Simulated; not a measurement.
# Band structure of 1T-CdBr₂ bilayer

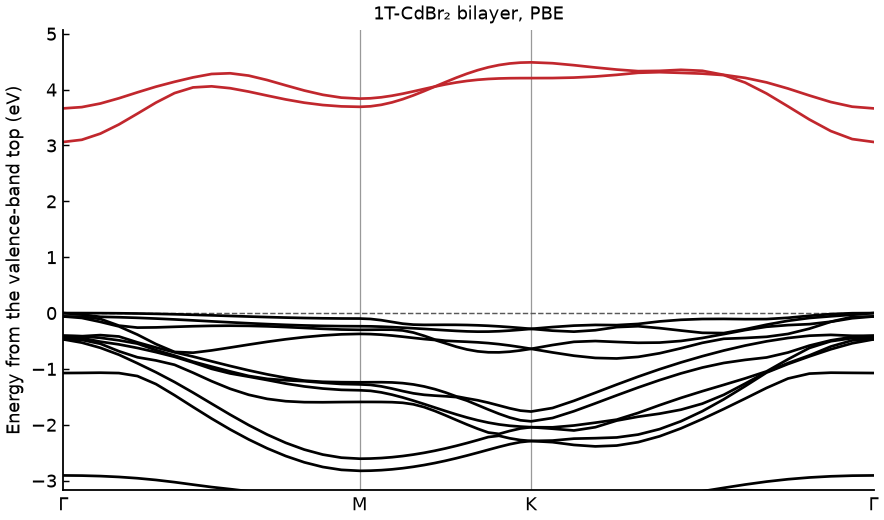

1T-CdBr₂ bilayer, with a = 3.996 Å in the plane. The bands below were taken from a PBE calculation by the program (a plane-wave cutoff of 420 eV and 12 × 12 × 1 k-points). Zero is the top of the valence band.

Both band edges lie at Γ on this path. The gap is 3.06 eV and direct on this path, to within 0.01 eV. Gaps from PBE tend to fall short of measured ones, often by a third or more. The run leaves out spin–orbit coupling, which splits some of these bands by up to a few tenths of an eV.

```
point  highest filled (eV)  lowest empty (eV)  difference (eV)
    Γ                 0.00               3.06             3.06
    M                −0.10               3.69             3.79
    K                −0.28               4.21             4.49
```

Cost of the run (SCF, bands and DOS, PBE-D3(BJ), CdBr2, 6 atoms, k-mesh 12×12×1, cutoff 420 eV): 19 s of wall time on 4 threads of Intel Xeon Platinum 8488C (Sapphire Rapids), shared host.
